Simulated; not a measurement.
**5-layer 2H-MoS2 (2H stacking) in a perpendicular field**

Wanted: the out-of-plane response of the 5-layer 2H-MoS2 (2H stacking). A positive field points along +c.

Program: an electronic-structure code. Level of theory: plane-wave DFT, PBE-D3(BJ), built-in PAW. Results are calculated unless marked as measured.

**1. Starting point**

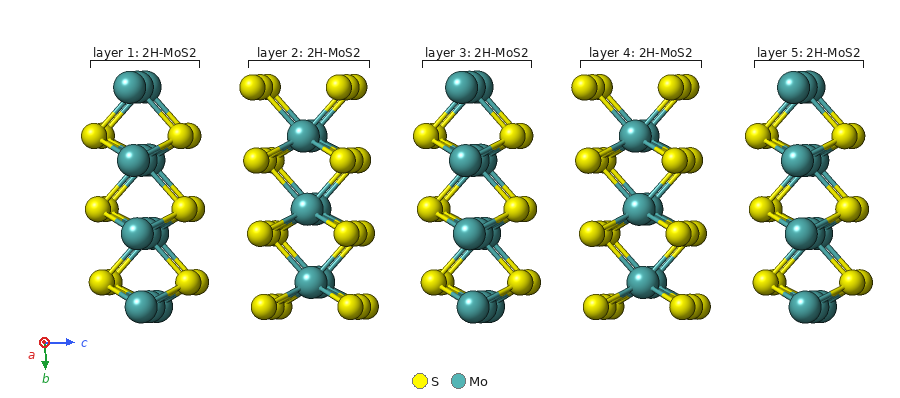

The cell as given, from the side, with the c axis across the page (sulfur yellow, molybdenum teal). 2×3×1 cells are drawn. Bonds to atoms that aren't drawn are left out. Some periodic images of atoms are drawn too.

The cell holds 15 atoms: 10 S and 5 Mo. Its edges and angles: a = 3.180 Å, b = 3.180 Å, c = 87.613 Å, α = 90.0°, β = 90.0°, γ = 120.0°. Regions: layer 1: 2H-MoS2, 3 atoms (2 S and 1 Mo); layer 2: 2H-MoS2, 3 atoms (2 S and 1 Mo); layer 3: 2H-MoS2, 3 atoms (2 S and 1 Mo); layer 4: 2H-MoS2, 3 atoms (2 S and 1 Mo); layer 5: 2H-MoS2, 3 atoms (2 S and 1 Mo). Vacuum lies along c.

**2. Relaxation**

The starting cell is a guess, so the in-plane lattice and the atoms are relaxed first, with the slab cut off from its images along the normal.

Input file input.yaml:

```yaml
crystal:
  lattice:
    - [3.18, 0.0, 0.0]
    - [-1.59, 2.753960784, 0.0]
    - [0.0, 0.0, 87.6129886932]
  atoms:
    - { symbol: S, position: [0.3333333333, 0.6666666667, 0.3384201411] }
    - { symbol: Mo, position: [0.0, 0.0, 0.3570395136] }
    - { symbol: S, position: [0.3333333333, 0.6666666667, 0.3756588861] }
    - { symbol: S, position: [0.0, 0.0, 0.4099003843] }
    - { symbol: Mo, position: [0.3333333333, 0.6666666667, 0.4285197568] }
    - { symbol: S, position: [0.0, 0.0, 0.4471391293] }
    - { symbol: S, position: [0.3333333333, 0.6666666667, 0.4813806275] }
    - { symbol: Mo, position: [0.0, 0.0, 0.5] }
    - { symbol: S, position: [0.3333333333, 0.6666666667, 0.5186193725] }
    - { symbol: S, position: [0.0, 0.0, 0.5528608707] }
    - { symbol: Mo, position: [0.3333333333, 0.6666666667, 0.5714802432] }
    - { symbol: S, position: [0.0, 0.0, 0.5900996157] }
    - { symbol: S, position: [0.3333333333, 0.6666666667, 0.6243411139] }
    - { symbol: Mo, position: [0.0, 0.0, 0.6429604864] }
    - { symbol: S, position: [0.3333333333, 0.6666666667, 0.6615798589] }
  periodic: [true, true, false]
kpoints:
  mp_grid: { grid: [12, 12, 1] }
hamiltonian:
  xc: pbe
  dispersion: d3bj
scf:
  occupations: { method: fermi_dirac, width: 0.05 }
  convergence: { dr2_threshold: 1.0e-09 }
relax:
  f_tol: 0.004
  max_steps: 90
  cell: {}
output:
  write_potential: true
  write_density: true
  volumetric_format: npy
```

Started as:

```sh
$ dft run input.yaml --threads 4 --pin off --max-ram 8192MiB --backend cpu --events-out ev --progress --plain --runs-dir out
```

Numbers of over 12 decimals in the logs are rounded to 6 here.

The log of the run:

```text
Warning: relax.cell: scf.convergence.dr2_threshold = 1e-9 eV is looser than the 1.02187834502e-10 eV advised for a relaxation that steers and ends on the stress (1e-10 eV for each atom of the cell: 15, times the square of relax.cell.stress_2d_tol = 0.05 N/m over 38.3 Å (the atoms' height at the walk's start and 5 Å past either face), 1.305e-2 GPa, over a crystal's default 0.05). What an SCF threshold leaves in a stress goes as its square root, and in the free energy as the threshold itself, and one threshold admits the most on a small cell: [figures from the program's tests cut] Set scf.convergence.dr2_threshold to 1.02187834502e-10 eV or tighter. [rest of the remark cut]
Engine: dft, aarch64-unknown-linux-gnu
Pseudopotentials: kind: paw
Pseudopotential: S, paw, valence charge 6, recommended cutoff 420 eV (normal), S.paw
Pseudopotential: Mo, paw, valence charge 14, recommended cutoff 420 eV (normal), Mo.paw
Functional definition: PBE
  parameter kappa = 0.804
  parameter beta = 0.066725
  exchange = pbe_x(kappa = kappa, mu = beta*pi^2/3)
  correlation = pbe_c(beta = beta)
Crystal: 15 atoms, lattice volume = 767.279 Å³
Basis set: ecut = 420 eV, 15053 PW (Γ), exchange–correlation on 48×48×1200 points (8 copies of the dense FFT grid, shifted against one another)
Bands: 80, of which v1, the nominal top of the filled ones, is band 65 counted from 1 (64 counted from 0)
Symmetry: 12 space group operations
Space group: P-6m2 (ITA 187), of the structure as read, at distance tolerance 9.2e-5 Å
k-points: 19 of 144 (time reversal used)
Non-local potential: S, projectors of the file, l = 0: 2, l = 1: 2, l = 2: 2
Non-local potential: Mo, projectors of the file, l = 0: 3, l = 1: 2, l = 2: 2, l = 3: 1
PAW form: soft (Blöchl's): semilocal exchange-correlation on the pseudo side does not see the compensation charge
PAW one-centre angular grid: S, 110 points (default); XC on 64 Gauss nodes
PAW one-centre angular grid: Mo, 590 points (default); XC on 64 Gauss nodes
Initial density: superposition of atomic densities (neutral atoms: chi_scale 0, normalization atom), corrected by the library's trained network
Initial wavefunctions: pseudopotential atomic-orbital guess
Functional: x = pbe(κ = 0.804, μ = 0.219515), c = pbe(β = 0.066725)
SCF iter   1: F=—  HF=-33819.365995 eV  |F-HF|=—  |Δ(HF+E_count)|=         —  Δρ=3.31e-3  dr2=1.42e-1  ethr=1.77e-3  ⟨swp⟩=11.1  Hψ=9476  notcnv=0
preconditioner: auto → Resta (q_TF=auto, 2.030 Å⁻¹)  ε∞=3.9  [insulator: Δε(μ)=0.953 eV  Ē_g=7.468 eV  σ=0.050 eV  W_gap=1.00  n_scr=56 (ndim 8)  ℏωp=12.7 eV  f_vac=0.637  D(μ)=0.00/eV (n_scr^D=0)  ε∞_Penn≈3.9  vacuum switching on, ρ_ref=4.0e-3 e/Å³]
SCF iter   2: F=—  HF=-33819.392493 eV  |F-HF|=—  |Δ(HF+E_count)|=   2.65e-2  Δρ=2.22e-3  dr2=1.11e-1  ethr=1.09e-4  ⟨swp⟩=3.7  Hψ=3564  notcnv=0  defer=65
SCF iter   3: F=—  HF=-33819.387439 eV  |F-HF|=—  |Δ(HF+E_count)|=   5.05e-3  Δρ=1.45e-3  dr2=5.29e-3  ethr=8.52e-5  ⟨swp⟩=3.3  Hψ=2684  notcnv=0  defer=65
SCF iter   4: F=—  HF=-33819.395532 eV  |F-HF|=—  |Δ(HF+E_count)|=   8.09e-3  Δρ=3.11e-4  dr2=1.10e-3  ethr=4.07e-6  ⟨swp⟩=3.6  Hψ=3679  notcnv=0  defer=64
SCF iter   5: F=—  HF=-33819.395714 eV  |F-HF|=—  |Δ(HF+E_count)|=   1.83e-4  Δρ=8.69e-5  dr2=1.15e-4  ethr=8.43e-7  ⟨swp⟩=2.7  Hψ=2526  notcnv=0  defer=64
SCF iter   6: F=—  HF=-33819.395730 eV  |F-HF|=—  |Δ(HF+E_count)|=   1.60e-5  Δρ=3.57e-5  dr2=1.13e-5  ethr=8.85e-8  ⟨swp⟩=3.3  Hψ=3019  notcnv=0  defer=64
SCF iter   7: F=—  HF=-33819.395541 eV  |F-HF|=—  |Δ(HF+E_count)|=   1.89e-4  Δρ=2.39e-5  dr2=1.74e-5  ethr=8.68e-9  ⟨swp⟩=3.4  Hψ=3343  notcnv=0  defer=64
SCF iter   8: F=—  HF=-33819.395541 eV  |F-HF|=—  |Δ(HF+E_count)|=   7.28e-7  Δρ=5.43e-6  dr2=5.95e-7  ethr=8.68e-9  ⟨swp⟩=2.4  Hψ=2162  notcnv=0  defer=64
SCF iter   9: F=—  HF=-33819.395541 eV  |F-HF|=—  |Δ(HF+E_count)|=   8.65e-8  Δρ=3.59e-6  dr2=1.46e-7  ethr=4.58e-10  ⟨swp⟩=3.2  Hψ=3217  notcnv=0  defer=64
SCF iter  10: F=—  HF=-33819.395541 eV  |F-HF|=—  |Δ(HF+E_count)|=   5.03e-9  Δρ=2.38e-6  dr2=1.27e-7  ethr=1.12e-10  ⟨swp⟩=2.9  Hψ=3012  notcnv=0  defer=64
SCF iter  11: F=—  HF=-33819.395541 eV  |F-HF|=—  |Δ(HF+E_count)|=   1.69e-8  Δρ=7.64e-7  dr2=1.30e-8  ethr=9.77e-11  ⟨swp⟩=2.9  Hψ=2577  notcnv=0  defer=64
SCF iter  12: F=-33819.395541 eV  HF=-33819.395541 eV  |F-HF|=5.68e-10  |Δ(HF+E_count)|=   1.40e-9  Δρ=2.85e-7  dr2=8.58e-10  ethr=1.00e-12  ⟨swp⟩=10.1  Hψ=13474  notcnv=0
SCF 1 converged in 12 iterations: F = -33819.395541 eV  dr2 = 8.58e-10
  greatest PAW one-centre occupation: 0.998 electrons in one spin orbital (limit 2), on the Mo atom at site 10 (counted from 0), in its partial waves of l = 0
relax step   1: F+E_penalty+E_count = -33819.39554067 eV  Δ(F+E_penalty+E_count) = +0.000e0 eV  max|allowed force component| = 1.254e0 eV/Å  Δτ_max = 0.0000 Å  P = -19.693 N/m  Ω = 767.279 Å³  fix = [c, alpha, beta]  reactions: c +0.000 N/m  (12 SCF iters, accepted)
Crystal: 15 atoms, lattice volume = 761.889 Å³
Basis set: ecut = 420 eV, 14801 PW (Γ), exchange–correlation on 48×48×1200 points (8 copies of the dense FFT grid, shifted against one another)
Initial density: handed on by an earlier stage of this run
Initial wavefunctions: those handed on with the density
iter 1 solved again at ethr=2.71e-4 eV; its pass at ethr=3.10e-3 eV (dr2=3.53e-1 eV) is discarded
SCF iter   1: F=—  HF=-33819.815596 eV  |F-HF|=—  |Δ(HF+E_count)|=         —  Δρ=6.75e-3  dr2=4.06e-1  ethr=2.71e-4  ⟨swp⟩=3.7  Hψ=10333  notcnv=0
eigensolver tolerance schedule calibrated: the retry pair's looser diagonalisation under-reported the residual by θ = 0.13 (0.12/decade); ethr = c·dr2/N_el runs at the constant in force after the calibration composes with the one it found (an armed cap, an earlier calibration), c = 6.5e-2
preconditioner: auto → Resta (q_TF=auto, 2.032 Å⁻¹)  ε∞=3.6  [insulator: Δε(μ)=0.842 eV  Ē_g=7.845 eV  σ=0.050 eV  W_gap=1.00  n_scr=56 (ndim 8)  ℏωp=12.8 eV  f_vac=0.642  D(μ)=0.00/eV (n_scr^D=0)  ε∞_Penn≈3.6  vacuum switching on, ρ_ref=4.5e-3 e/Å³]
SCF iter   2: F=—  HF=-33819.761047 eV  |F-HF|=—  |Δ(HF+E_count)|=   5.45e-2  Δρ=3.64e-3  dr2=1.33e-1  ethr=2.04e-4  ⟨swp⟩=3.6  Hψ=2855  notcnv=0  defer=9
SCF iter   3: F=—  HF=-33819.744985 eV  |F-HF|=—  |Δ(HF+E_count)|=   1.61e-2  Δρ=2.09e-3  dr2=3.46e-2  ethr=6.68e-5  ⟨swp⟩=2.8  Hψ=3174  notcnv=0  defer=20
SCF iter   4: F=—  HF=-33819.741200 eV  |F-HF|=—  |Δ(HF+E_count)|=   3.79e-3  Δρ=7.37e-4  dr2=4.34e-3  ethr=1.74e-5  ⟨swp⟩=2.8  Hψ=2622  notcnv=0  defer=31
[...]
relax step   4: F+E_penalty+E_count = -33819.92596028 eV  Δ(F+E_penalty+E_count) = -4.105e-3 eV  max|allowed force component| = 1.168e-1 eV/Å  Δτ_max = 0.1953 Å  P = -0.207 N/m  Ω = 752.077 Å³  energy of the carried Pulay correction = +5.593e-4 eV  fix = [c, alpha, beta]  reactions: c +0.000 N/m  (14 SCF iters, accepted)
[...]
relax step   5: F+E_penalty+E_count = -33819.94086714 eV  Δ(F+E_penalty+E_count) = -1.491e-2 eV  max|allowed force component| = 2.222e-2 eV/Å  Δτ_max = 0.1000 Å  P = +0.128 N/m  Ω = 752.765 Å³  energy of the carried Pulay correction = +5.337e-4 eV  fix = [c, alpha, beta]  reactions: c +0.000 N/m  (13 SCF iters, accepted)
[...]
relax step   6: F+E_penalty+E_count = -33819.94246300 eV  Δ(F+E_penalty+E_count) = -1.596e-3 eV  max|allowed force component| = 6.327e-3 eV/Å  Δτ_max = 0.0843 Å  P = -0.018 N/m  Ω = 753.088 Å³  energy of the carried Pulay correction = +5.218e-4 eV  fix = [c, alpha, beta]  reactions: c +0.000 N/m  (13 SCF iters, accepted)
[...]
relax step   7: F+E_penalty+E_count = -33819.94258435 eV  Δ(F+E_penalty+E_count) = -1.213e-4 eV  max|allowed force component| = 1.813e-3 eV/Å  Δτ_max = 0.0074 Å  P = -0.014 N/m  Ω = 753.032 Å³  energy of the carried Pulay correction = +5.239e-4 eV  fix = [c, alpha, beta]  reactions: c +0.000 N/m  (10 SCF iters, accepted)
Initial wavefunctions: pseudopotential atomic-orbital guess (no wavefunctions were taken with the density)
iter 1 solved again at ethr=9.50e-8 eV; its pass at ethr=3.10e-3 eV (dr2=1.23e-4 eV) is discarded
SCF iter   1: F=—  HF=-33819.942309 eV  |F-HF|=—  |Δ(HF+E_count)|=         —  Δρ=1.57e-5  dr2=2.83e-7  ethr=9.50e-8  ⟨swp⟩=7.1  Hψ=18087  notcnv=0
SCF iter   2: F=—  HF=-33819.942033 eV  |F-HF|=—  |Δ(HF+E_count)|=   2.76e-4  Δρ=7.52e-6  dr2=6.26e-8  ethr=2.18e-10  ⟨swp⟩=4.4  Hψ=4842  notcnv=0
SCF iter   3: F=—  HF=-33819.942033 eV  |F-HF|=—  |Δ(HF+E_count)|=   5.35e-8  Δρ=1.96e-6  dr2=4.10e-8  ethr=4.82e-11  ⟨swp⟩=2.9  Hψ=3109  notcnv=0
SCF iter   4: F=—  HF=-33819.942033 eV  |F-HF|=—  |Δ(HF+E_count)|=  8.59e-10  Δρ=7.43e-7  dr2=4.69e-9  ethr=3.15e-11  ⟨swp⟩=2.8  Hψ=2614  notcnv=0
SCF iter   5: F=-33819.942033 eV  HF=-33819.942033 eV  |F-HF|=2.40e-10  |Δ(HF+E_count)|=   1.62e-9  Δρ=2.15e-7  dr2=2.08e-10  ethr=1.00e-12  ⟨swp⟩=13.0  Hψ=14318  notcnv=0
SCF 8 converged in 5 iterations: F = -33819.942033 eV  dr2 = 2.08e-10
relax step   8: F+E_penalty+E_count = -33819.94203286 eV  Δ(F+E_penalty+E_count) = +5.515e-4 eV  max|allowed force component| = 1.854e-3 eV/Å  Δτ_max = 0.0000 Å  P = -0.009 N/m  Ω = 753.032 Å³  fix = [c, alpha, beta]  reactions: c +0.000 N/m  stress off target by 9.48e-3 N/m on what of the cell is left free  SCF on the basis re-selected at this cell (its energy is not comparable with the rows above)  (5 SCF iters)
basis re-selected at this cell: Δ(F+E_penalty+E_count) = +5.515e-4 eV, ΔP = +0.004 N/m vs the last step (what re-selecting the basis moved, of the pressure what is left beyond the Pulay correction that the steps carried, after the strain that the cell walked since its last selection, with what the two solves' SCF thresholds leave and, on support functions, any second-order correction that the steps lacked; it is no m [...]
WARN: The output density's exchange-correlation potential varies sharply where the density is thin. Do not read a vacuum level from v_tot or v_xc, or from such a field of the output density. On a cell that repeats whose density bears no net charge and no dipole along the vacuum's axis use v_es (v_loc + v_h of the components); under efield.dipole_correction with no amplitude use v_es + v_field, which holds any externa [...]
SCF converged after 5 iterations
Free energy (F): -33819.942033 eV
Harris-Foulkes:  -33819.942033 eV  (|F-HF|=2.40e-10)
Internal energy: -33819.942026 eV  (E = F + TS)
E sigma→0 (E₀):  -33819.942029 eV
Entropy (-TS):   -0.000007 eV (-0.000 meV/atom)
Fermi energy:    -4.844009 eV
--- Per-component energies (eV) ---
  E_band       = -2882.566705
  E_kinetic    = 3285.102475
  E_local      = -2132873.394531  (includes V_loc(G=0)·N_el)
  E_nonlocal   = 996.235294
  E_hartree    = 1064252.233120
  E_xc         = -1894.631588
  E_vxc        = -2027.920892  (∫ρ·V_xc dr)
  E_paw        = -22007.927134  (= ΣΔE_a)
  E_vpaw       = -767.053026  (= ΣTr[D̂ρ^β])
  E_aug_tail   = 0.000204  (compensation charges beyond the density's cutoff)
  E_ewald      = 1054428.624733
  E_disp       = -6.184599  (pairwise vdW)
  E_smearing   = -0.000007  (= −TS)
  E_closure    = 0.000000  (closes the sum)
  Σ components = -33819.942033   (vs F -33819.942033, Δ=0.00e0)
--- Forces (eV/Å), atoms counted from 1 ---
  atom   1  S      0.00000000    -0.00000000    -0.00154687
  atom   2  Mo     0.00000000    -0.00000000     0.00022388
  atom   3  S      0.00000000    -0.00000000     0.00185362
  atom   4  S      0.00000000     0.00000000    -0.00078990
  atom   5  Mo     0.00000000     0.00000000    -0.00021677
  atom   6  S      0.00000000     0.00000000     0.00042193
  atom   7  S      0.00000000    -0.00000000    -0.00010885
  atom   8  Mo     0.00000000    -0.00000000     0.00000000
  atom   9  S      0.00000000    -0.00000000     0.00010885
  atom  10  S      0.00000000     0.00000000    -0.00042193
  atom  11  Mo     0.00000000     0.00000000     0.00021677
  atom  12  S     -0.00000000     0.00000000     0.00078990
  atom  13  S     -0.00000000    -0.00000000    -0.00185362
  atom  14  Mo     0.00000000    -0.00000000    -0.00022388
  atom  15  S      0.00000000    -0.00000000     0.00154687
  max |Σ_I F_I| component: 5.55e-17 eV/Å
--- 2D stress c σ (N/m, compression-positive) ---
       -0.009483       0.000000       0.000000
        0.000000      -0.009483       0.000000
        0.000000       0.000000       0.000000
  P = ½ c Tr σ = -0.0095 N/m
--- Band table (eV; the first three rows and the last of 19) ---
  k-point 0: bands = [... 61 lower, -5.8701, -5.5625, -5.3543, -5.2346, -3.1187, -3.1187, -3.1147, -3.1147, ... 11 higher]
  k-point 1: bands = [... 61 lower, -5.9065, -5.6751, -5.5274, -5.4479, -3.2265, -3.2196, -3.2117, -3.2038, ... 11 higher]
  k-point 2: bands = [... 61 lower, -6.1957, -6.0989, -6.0549, -6.0401, -3.7197, -3.6519, -3.5481, -3.4391, ... 11 higher]
  k-point 18: bands = [... 61 lower, -5.9923, -5.9416, -5.8907, -5.8546, -4.1442, -4.1441, -4.1432, -4.1327, ... 11 higher]
  the weakly bound empty levels are not read free of the cell's end (no_gap_told)
--- Relaxed structure (7 steps of the walk, 7 accepted, 1 SCFs on fresh bases) ---
  F+E_penalty+E_count = -33819.94203286 eV   max|allowed force component| = 1.854e-3 eV/Å   (the final SCF, on the basis selected at the relaxed cell)
  cell:  # Å, volume = 753.0316 Å³
    - [3.150337, 0.0, 0.0]
    - [-1.575169, 2.728272, 0.0]
    - [0.0, 0.0, 87.6129886932]
  atoms:
    - { symbol: S, position: [0.333333, 0.666667, 0.344007] }
    - { symbol: Mo, position: [0, -2.0395208157718865e-17, 0.361903] }
    - { symbol: S, position: [0.333333, 0.666667, 0.379781] }
    - { symbol: S, position: [0, -2.0395208157718843e-17, 0.413126] }
    - { symbol: Mo, position: [0.333333, 0.666667, 0.430995] }
    - { symbol: S, position: [0, -2.039520815771884e-17, 0.448864] }
    - { symbol: S, position: [0.333333, 0.666667, 0.482132] }
    - { symbol: Mo, position: [0.0, -2.0395208157718874e-17, 0.5] }
    - { symbol: S, position: [0.333333, 0.666667, 0.517868] }
    - { symbol: S, position: [0, -2.039520815771884e-17, 0.551136] }
    - { symbol: Mo, position: [0.333333, 0.666667, 0.569005] }
    - { symbol: S, position: [0, -2.0395208157718847e-17, 0.586874] }
    - { symbol: S, position: [0.333333, 0.666667, 0.620219] }
    - { symbol: Mo, position: [0, -2.039520815771887e-17, 0.638097] }
    - { symbol: S, position: [0.333333, 0.666667, 0.655993] }
```

It took 6.9 min on 4 threads of Arm Neoverse V1, shared host; peak memory 2 GiB; 27 min of CPU time.

The steps of the relaxation:

```tsv
step	energy less that of the first step (eV)	largest force component (eV/Å)	volume (Å³)
1	0.0000	1.2538	767.28
2	-0.3448	0.8135	761.89
3	-0.5263	0.1137	747.90
4	-0.5304	0.1168	752.08
5	-0.5453	0.0222	752.77
6	-0.5469	0.0063	753.09
7	-0.5470	0.0018	753.03
8*	-0.5465	0.0019	753.03
```

Relaxation steps marked * repeat the geometry before them on a plane-wave basis chosen anew for their cell, so energy and pressure can jump there.

The run keeps the 12 symmetry operations that it works with, so distortions that break them were not tested.

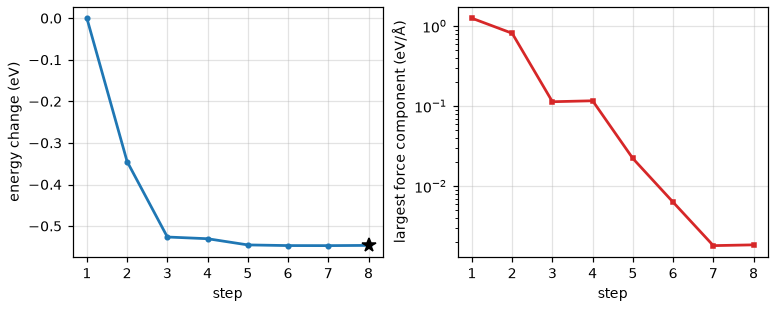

Energy and largest force along the relaxation. Stars mark steps on a basis chosen anew.

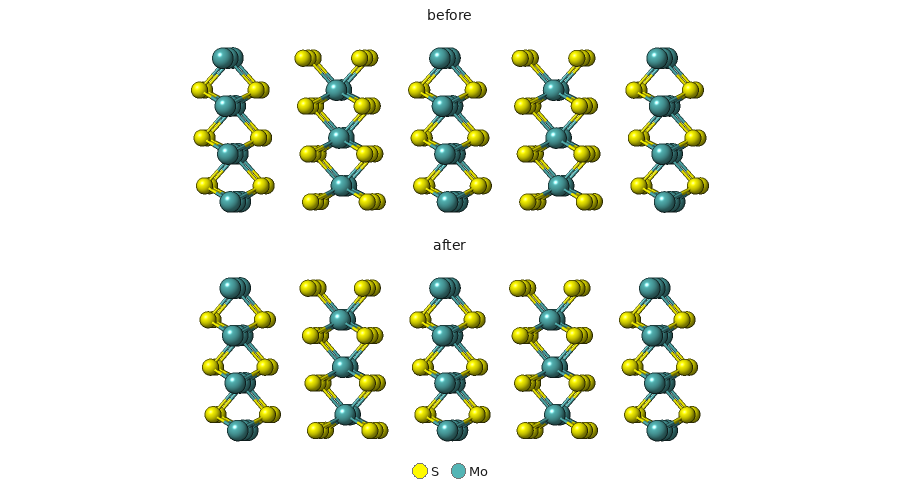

The structure before and after the relaxation, drawn at the same scale. Bonds to atoms that aren't drawn are left out.

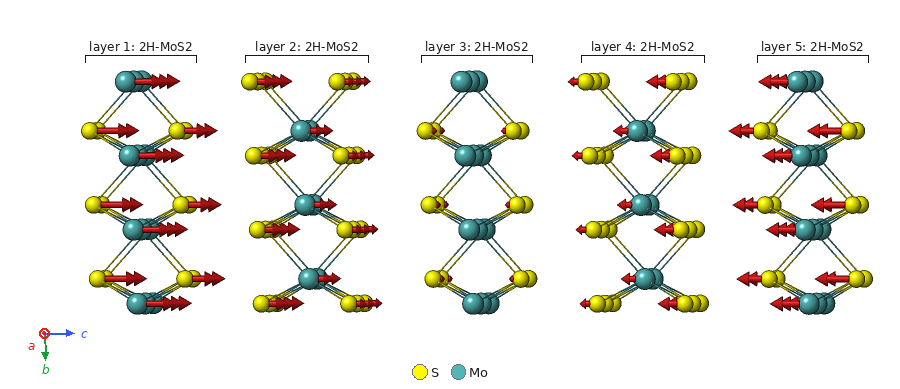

Displacements in the relaxation, exaggerated, measured against the changing cell; the longest in the cell stands for 0.49 Å. Bonds to atoms that aren't drawn are left out. 2×3×1 cells are drawn. Some periodic images of atoms are drawn too.

```tsv
cell as run	before	after	change
a (Å)	3.180	3.150	-0.9 %
b (Å)	3.180	3.150	-0.9 %
```

The atoms that moved most (Å, along periodic axes as changes of fractional coordinates times the final cell, across vacuum about the mean position):

```tsv
atom	dx	dy	dz	length
S1	0.000	0.000	0.489	0.489
S15	0.000	0.000	-0.489	0.489
Mo2	0.000	0.000	0.426	0.426
Mo14	0.000	0.000	-0.426	0.426
S3	0.000	0.000	0.361	0.361
S13	0.000	0.000	-0.361	0.361
S4	0.000	0.000	0.283	0.283
S12	0.000	0.000	-0.283	0.283
```

The lattice constant a goes from 3.180 to 3.150 Å.

(Continued in part 2 of 3.)

[Logs are printed without paths, hosts, clocks, repeated set-up lines and the standing remarks that a program may print on its own settings, such as how far it seeks lower states.]

[Hosts, paths, dates, database ids (printed as entryN), source tags and the programs' standing remarks are cut or masked in the printed files.]

[Maps of the electrostatic potential energy from the program leave out the sawtooth potential of an applied field or a dipole correction, so their vacuum need not be flat; planar profiles and work functions include it.]
